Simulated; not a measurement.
Run report: C2H7ClOSi, nudged elastic band (part 2 of 2)

The same run, continued: C2H7ClOSi; RKS PBE-D4/6-31G*. It belongs to a series of runs on one base structure; here: band between the two ends.

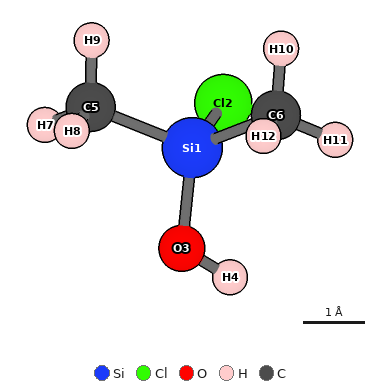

*The starting structure (ball-and-stick view, seen at a tilt; atoms are numbered from 1 in the order of the input).*

**The last band as extended XYZ, continued**
```
12
Properties=species:S:1:pos:R:3:forces:R:3 image=8 energy=-24621.26436
Si   -0.3479    0.1116   -0.2818   -0.0118  -0.0083   0.0081
Cl    2.3653   -0.8711   -2.4348    0.0274   0.0303  -0.0394
O    -0.3553    0.0013   -1.8430   -0.0010  -0.0213   0.0046
H     1.0823   -0.3856   -2.3302    0.0316  -0.0072  -0.0109
C     1.0118    0.9624    0.6799    0.0007  -0.0034   0.0030
C    -1.7040   -0.6704    0.7400   -0.0066   0.0086   0.0094
H     1.8894    1.1130    0.0318   -0.0030  -0.0114  -0.0016
H     0.6610    1.9460    1.0420    0.0013  -0.0019  -0.0034
H     1.3059    0.3662    1.5608   -0.0051  -0.0021   0.0029
H    -1.3653   -1.6811    1.0362   -0.0132   0.0043   0.0120
H    -2.6186   -0.7861    0.1385   -0.0115   0.0049   0.0088
H    -1.9243   -0.1062    1.6607   -0.0087   0.0076   0.0065
12
Properties=species:S:1:pos:R:3:forces:R:3 image=9 energy=-24621.31283
Si   -0.3328   -0.0598   -0.2429    0.0088  -0.0204   0.0030
Cl    2.5218   -0.3118   -2.6735    0.0082   0.0235  -0.0107
O    -0.2659   -0.3896   -1.7713    0.0009  -0.0127   0.0044
H     1.1812   -0.3304   -2.3675    0.0027   0.0007  -0.0009
C     1.0119    0.8718    0.6630   -0.0012  -0.0017   0.0005
C    -1.7747   -0.6392    0.7996   -0.0049   0.0082   0.0022
H     1.8980    0.9681    0.0152    0.0002  -0.0063  -0.0022
H     0.6556    1.8810    0.9385    0.0023  -0.0017  -0.0045
H     1.2906    0.3512    1.5957   -0.0024  -0.0015   0.0005
H    -1.5158   -1.6164    1.2475   -0.0065   0.0027   0.0067
H    -2.6683   -0.7831    0.1729   -0.0041   0.0031   0.0021
H    -2.0014    0.0582    1.6229   -0.0041   0.0060  -0.0011
12
Properties=species:S:1:pos:R:3:forces:R:3 image=10 energy=-24621.32630
Si   -0.2930   -0.1892   -0.2137   -0.0007  -0.0070  -0.0073
Cl    2.4436    0.1286   -2.8085    0.0012   0.0011  -0.0003
O    -0.1748   -0.6253   -1.7124    0.0008   0.0011   0.0029
H     1.1926   -0.2593   -2.3874   -0.0015  -0.0007  -0.0005
C     1.0497    0.7535    0.6825    0.0117   0.0166   0.0082
C    -1.8136   -0.5992    0.7980   -0.0050  -0.0014   0.0040
H     1.9377    0.8387    0.0348   -0.0078  -0.0019   0.0061
H     0.6954    1.7685    0.9391    0.0037  -0.0131  -0.0013
H     1.3237    0.2486    1.6257   -0.0041   0.0027  -0.0102
H    -1.5660   -1.3595    1.5608    0.0000   0.0028  -0.0015
H    -2.6087   -0.9981    0.1500    0.0012   0.0011   0.0018
H    -2.1864    0.2925    1.3314    0.0005  -0.0014  -0.0019
```

This output came from the following input.

**Input**
```yaml
crystal:
  periodic: [false, false, false]
  atoms:
    - { symbol: Si, position_ang: [0.205305, -0.135148, -0.411324] }
    - { symbol: Cl, position_ang: [1.345376, -1.825389, -0.944247] }
    - { symbol: O, position_ang: [-0.090784, 0.783081, -1.779605] }
    - { symbol: H, position_ang: [-0.564411, 0.311943, -2.49159] }
    - { symbol: C, position_ang: [1.228249, 0.942135, 0.721878] }
    - { symbol: C, position_ang: [-1.366011, -0.793774, 0.380045] }
    - { symbol: H, position_ang: [2.163627, 1.248178, 0.225676] }
    - { symbol: H, position_ang: [0.668488, 1.853931, 0.992998] }
    - { symbol: H, position_ang: [1.48883, 0.405697, 1.64942] }
    - { symbol: H, position_ang: [-1.122296, -1.401052, 1.26864] }
    - { symbol: H, position_ang: [-1.942684, -1.431313, -0.311065] }
    - { symbol: H, position_ang: [-2.013486, 0.041711, 0.699275] }
basis:
  gaussian: { orbitals: "6-31G*" }
hamiltonian:
  xc: pbe
  dispersion: d4
neb:
  order_check: false
  images: 9
  f_tol: 0.03
  max_iterations: 60
  final_atoms:
    - { symbol: Si, position_ang: [-0.29301612, -0.18920227, -0.21371764] }
    - { symbol: Cl, position_ang: [2.44361627, 0.12864309, -2.80849132] }
    - { symbol: O, position_ang: [-0.17482247, -0.62526874, -1.71244793] }
    - { symbol: H, position_ang: [1.1925803, -0.25934146, -2.38738332] }
    - { symbol: C, position_ang: [1.04970541, 0.75348351, 0.6824537] }
    - { symbol: C, position_ang: [-1.81356684, -0.59918548, 0.79800967] }
    - { symbol: H, position_ang: [1.93769259, 0.83874307, 0.03479213] }
    - { symbol: H, position_ang: [0.69542683, 1.76853954, 0.9390498] }
    - { symbol: H, position_ang: [1.32366448, 0.24863574, 1.6257118] }
    - { symbol: H, position_ang: [-1.56595137, -1.35945222, 1.56078703] }
    - { symbol: H, position_ang: [-2.60871404, -0.99806319, 0.14996667] }
    - { symbol: H, position_ang: [-2.18641205, 0.29246841, 1.3313704] }
  initial_path:
    images:
      - { positions_ang: [[0.205305, -0.135148, -0.411324], [1.345376, -1.825389, -0.944247], [-0.090784, 0.783081, -1.779605], [-0.564411, 0.311943, -2.49159], [1.228249, 0.942135, 0.721878], [-1.366011, -0.793774, 0.380045], [2.163627, 1.248178, 0.225676], [0.668488, 1.853931, 0.992998], [1.48883, 0.405697, 1.64942], [-1.122296, -1.401052, 1.26864], [-1.942684, -1.431313, -0.311065], [-2.013486, 0.041711, 0.699275]] }
      - { positions_ang: [[0.14696783, -0.07337871, -0.40549018], [1.31701097, -1.76579098, -1.08823872], [-0.13994148, 0.77134675, -1.79204727], [-0.38206941, 0.21223263, -2.474673], [1.21702198, 0.95777613, 0.72828225], [-1.38043868, -0.79580605, 0.40686899], [2.16677615, 1.17978081, 0.25317323], [0.72823236, 1.90033932, 0.9572267], [1.4228477, 0.44869004, 1.67227914], [-1.10268268, -1.43466353, 1.24772125], [-1.97193487, -1.40394349, -0.28962382], [-2.02158688, 0.00341709, 0.78462245]] }
      - { positions_ang: [[0.08863065, -0.01160942, -0.39965637], [1.28864594, -1.70619296, -1.23223044], [-0.18909895, 0.75961249, -1.80448954], [-0.19972782, 0.11252225, -2.457756], [1.20579497, 0.97341727, 0.73468649], [-1.39486636, -0.79783811, 0.43369298], [2.16992529, 1.11138362, 0.28067045], [0.78797672, 1.94674764, 0.92145539], [1.3568654, 0.49168308, 1.69513829], [-1.08306936, -1.46827506, 1.2268025], [-2.00118573, -1.37657399, -0.26818265], [-2.02968775, -0.03487681, 0.8699699]] }
      - { positions_ang: [[0.03029348, 0.05015986, -0.39382255], [1.26028091, -1.64659494, -1.37622216], [-0.23825643, 0.74787824, -1.81693182], [-0.01738623, 0.01281188, -2.44083899], [1.19456795, 0.9890584, 0.74109074], [-1.40929403, -0.79987016, 0.46051696], [2.17307444, 1.04298643, 0.30816768], [0.84772108, 1.99315596, 0.88568409], [1.29088311, 0.53467612, 1.71799743], [-1.06345603, -1.50188659, 1.20588375], [-2.0304366, -1.34920448, -0.24674147], [-2.03778863, -0.07317072, 0.95531735]] }
      - { positions_ang: [[-0.0280437, 0.11192915, -0.38798874], [1.23191587, -1.58699692, -1.52021389], [-0.2874139, 0.73614399, -1.82937409], [0.16495536, -0.0868985, -2.42392199], [1.18334093, 1.00469953, 0.74749498], [-1.42372171, -0.80190222, 0.48734095], [2.17622358, 0.97458924, 0.33566491], [0.90746544, 2.03956428, 0.84991278], [1.22490081, 0.57766916, 1.74085657], [-1.04384271, -1.53549812, 1.184965], [-2.05968747, -1.32183498, -0.22530029], [-2.0458895, -0.11146463, 1.0406648]] }
      - { positions_ang: [[-0.08638087, 0.17369844, -0.38215492], [1.20355084, -1.52739889, -1.66420561], [-0.33657138, 0.72440974, -1.84181636], [0.34729695, -0.18660887, -2.40700499], [1.17211392, 1.02034067, 0.75389923], [-1.43814939, -0.80393427, 0.51416494], [2.17937273, 0.90619205, 0.36316213], [0.9672098, 2.0859726, 0.81414148], [1.15891851, 0.6206622, 1.76371572], [-1.02422939, -1.56910965, 1.16404625], [-2.08893834, -1.29446547, -0.20385911], [-2.05399038, -0.14975853, 1.12601225]] }
      - { positions_ang: [[-0.12770792, 0.1011183, -0.34846747], [1.45156393, -1.1961905, -1.89306275], [-0.3042216, 0.45447404, -1.81594267], [0.51635362, -0.20115539, -2.40308066], [1.14763222, 0.96696923, 0.73961012], [-1.51323288, -0.76298452, 0.57093389], [2.1310367, 0.89270226, 0.29748813], [0.91285321, 2.02248599, 0.83912314], [1.1918677, 0.54625691, 1.73611493], [-1.13257379, -1.52717817, 1.2433944], [-2.19289348, -1.23518501, -0.13309396], [-2.08047471, -0.06131314, 1.16708388]] }
      - { positions_ang: [[-0.16903497, 0.02853815, -0.31478001], [1.69957701, -0.8649821, -2.12191989], [-0.27187181, 0.18453834, -1.79006899], [0.68541029, -0.21570191, -2.39915632], [1.12315051, 0.9135978, 0.72532102], [-1.58831637, -0.72203476, 0.62770283], [2.08270067, 0.87921246, 0.23181413], [0.85849661, 1.95899938, 0.86410481], [1.2248169, 0.47185162, 1.70851415], [-1.24091818, -1.48524668, 1.32274256], [-2.29684862, -1.17590456, -0.0623288], [-2.10695904, 0.02713224, 1.20815551]] }
      - { positions_ang: [[-0.21036202, -0.04404199, -0.28109255], [1.9475901, -0.5337737, -2.35077703], [-0.23952203, -0.08539735, -1.7641953], [0.85446696, -0.23024842, -2.39523199], [1.09866881, 0.86022637, 0.71103191], [-1.66339986, -0.681085, 0.68447178], [2.03436464, 0.86572266, 0.16614013], [0.80414002, 1.89551276, 0.88908647], [1.25776609, 0.39744632, 1.68091336], [-1.34926258, -1.44331519, 1.40209072], [-2.40080376, -1.1166241, 0.00843636], [-2.13344338, 0.11557763, 1.24922714]] }
      - { positions_ang: [[-0.25168907, -0.11662213, -0.2474051], [2.19560318, -0.2025653, -2.57963418], [-0.20717225, -0.35533305, -1.73832162], [1.02352363, -0.24479494, -2.39130766], [1.07418711, 0.80685494, 0.6967428], [-1.73848335, -0.64013524, 0.74124073], [1.98602862, 0.85223287, 0.10046613], [0.74978342, 1.83202615, 0.91406814], [1.29071529, 0.32304103, 1.65331258], [-1.45760698, -1.40138371, 1.48143887], [-2.5047589, -1.05734365, 0.07920152], [-2.15992771, 0.20402302, 1.29029877]] }
      - { positions_ang: [[-0.29301612, -0.18920227, -0.21371764], [2.44361627, 0.12864309, -2.80849132], [-0.17482247, -0.62526874, -1.71244793], [1.1925803, -0.25934146, -2.38738332], [1.04970541, 0.75348351, 0.6824537], [-1.81356684, -0.59918548, 0.79800967], [1.93769259, 0.83874307, 0.03479213], [0.69542683, 1.76853954, 0.9390498], [1.32366448, 0.24863574, 1.6257118], [-1.56595137, -1.35945222, 1.56078703], [-2.60871404, -0.99806319, 0.14996667], [-2.18641205, 0.29246841, 1.3313704]] }
```

Launched with:
```bash
dft run input.yaml --threads 2 --pin off --max-ram 3072MiB --backend cpu --events-out ev --progress --plain --runs-dir out
```

**Results in brief**

| quantity | value |
| --- | --- |
| outcome | converged |
| highest image above the start | 2.376 eV |
| highest image above the end | 0.148 eV |
| hardware | 2 threads of Arm Neoverse V1, 24 GiB of memory available, shared host |
| wall time | 7.5 min (CPU time 14 min) |
| peak memory | 0.14 GiB |

**Notes**

Whether the highest image is a saddle point, and of what order, was not checked.
